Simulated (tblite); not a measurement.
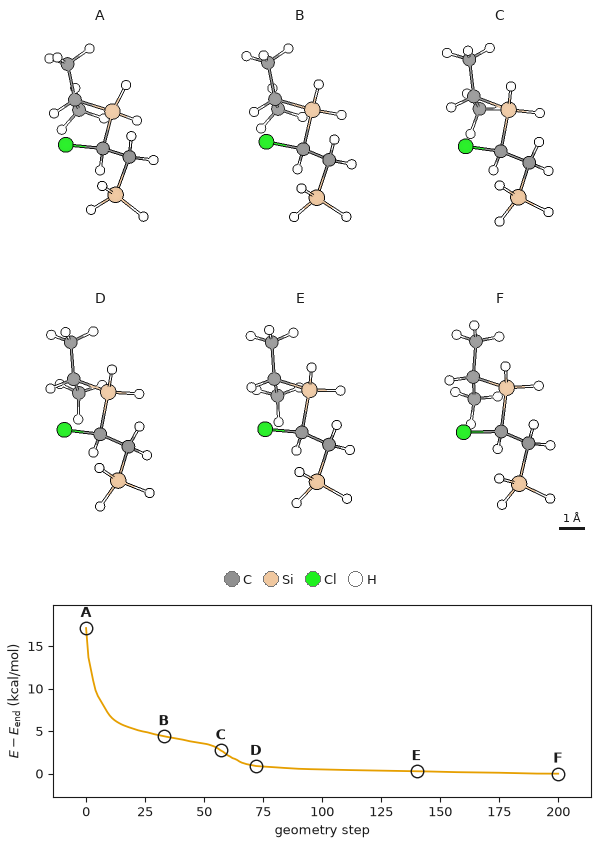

Frames of a relaxation of C5H15ClSi2, marked on the history of the run. Style: ball-and-stick. Shown from a free direction.

Level of theory: GFN2-xTB geometry optimisation, gas phase in tblite. 

What happens along the run?

Answer. The largest move after the best rigid fit is that of an H atom, 1.20 Å. Largest moves by element: H 1.20 Å, C 0.61 Å, Si 0.52 Å, Cl 0.20 Å. Among the contacts that change: Cl–Si 3.056 → 3.217 Å, C–Si 1.849 → 1.913 Å, C–Si 1.872 → 1.910 Å, C–H 1.126 → 1.091 Å. Bond angles that change, for instance: C–C–Si 106.5° → 113.1°, C–C–H 113.6° → 107.3°, Si–C–Cl 112.5° → 106.4°. Among other motions, groups turn about C–C by about 55°, C–Si by about 45°, C–Si by about 25°. Over 200 geometry steps the energy falls by 17.1 kcal/mol. The run took 3.6 s on 1 thread of Arm Neoverse N1 (shared host). From step 0 to 33: H atoms move most (0.39 Å), energy −12.7 kcal/mol. From step 33 to 57: an H atom moves most (0.49 Å), energy −1.67 kcal/mol. From step 57 to 72: an H atom moves most (0.43 Å), energy −1.84 kcal/mol. From step 72 to 140: an H atom moves most (0.35 Å), energy −0.61 kcal/mol. From step 140 to 200: an H atom moves most (0.46 Å), energy −0.29 kcal/mol.

```csv
step,"E − E(0), kcal/mol"
0,0.00
1,-3.45
2,-4.81
3,-6.17
4,-7.32
5,-7.99
6,-8.47
7,-8.96
8,-9.43
9,-9.89
10,-10.29
20,-11.85
30,-12.56
40,-13.08
50,-13.59
60,-14.98
70,-16.14
80,-16.38
90,-16.56
100,-16.64
110,-16.70
120,-16.75
130,-16.79
140,-16.84
150,-16.91
160,-16.97
170,-17.00
180,-17.06
190,-17.12
200,-17.13
```
